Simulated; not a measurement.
**SiH₃: single-point calculation**

System: SiH₃, multiplicity 2.
Method: RPA (PBE)/def2-SVP, UKS.

The geometry was optimised with PBE0/def2-SVP.

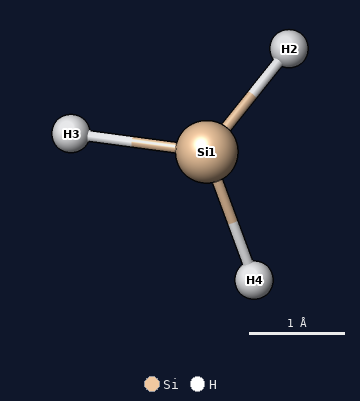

**Figure 1.** The structure as given in the input (ball-and-stick view, seen on its broad side; atoms are numbered from 1 in the order of the input).

## Input
```yaml
crystal:
  periodic: [false, false, false]
  atoms:
    - {symbol: Si, position_ang: [0.683710, -2.128097, 0.291884]}
    - {symbol: H, position_ang: [1.406313, -2.401444, 1.570966]}
    - {symbol: H, position_ang: [1.636257, -1.982687, -0.850274]}
    - {symbol: H, position_ang: [-0.343460, -3.176922, 0.012934]}
basis:
  gaussian:
    orbitals: def2-SVP
correlation:
  method: rpa
  frozen_orbitals: {H: 0, Si: 5}
magnetization:
  spin_polarized: true
  initial_magnetization: 1
hamiltonian:
  xc: {name: PBE}
```

Run on 8 threads of Arm Neoverse V2, 24 GiB of memory available, shared host.

Launched with:
```bash
dft run input.yaml --threads 8 --pin off --max-ram 17400MiB --events-out events.jsonl --progress --plain --runs-dir runs
```

## Log
```
Functional definition: PBE
  name "PBE"
  parameter kappa = 0.804
  parameter beta = 0.06672455060314922
  exchange = pbe_x(kappa = kappa, mu = beta*pi^2/3)
  correlation = pbe_c(beta = beta)
325 factors; integrals over basis functions are off by at most 8.6e-4 eV
mean field evaluation 1: about -7917.2174 eV, gradient 7.8e0 eV
mean field evaluation 2: about -7917.2166 eV, gradient 7.8e0 eV
mean field evaluation 4: about -7917.7757 eV, gradient 6.8e-1 eV
mean field evaluation 8: about -7917.7800 eV, gradient 6.6e-3 eV
mean field -7917.77999444 eV, -290.9730479318 hartree, gradient 9.1e-6 eV, S^2 0.752317; 0 other end points of the search recorded, 0 dependent functions left out
5 core orbitals not correlated: weight in the atoms' cores, before any rotation towards them, 1.000 or more for the frozen orbitals, at most 0.000 for the correlated occupied ones
reference -7905.52199640 eV, -290.5225748123 hartree; 4, 3 occupied and 24, 25 virtual orbitals, 325 factors
Total energy: -7911.32016024 eV, -290.7356534033 hartree
```

## Results in brief

```csv
quantity,value
outcome,converged
total energy,−290.735653 hartree
SCF energy,−290.973049 hartree
correlation energy,−0.213079 hartree
basis functions,33
⟨S²⟩,0.752
SCF solution under orbital rotations,stable
peak memory,0.09 GiB
```

Timing: the run behind this (4 atoms in its input) took 0.18 s of wall time on 8 threads of Arm Neoverse V2. The machine was shared, so the time is rough. The program was a development build.
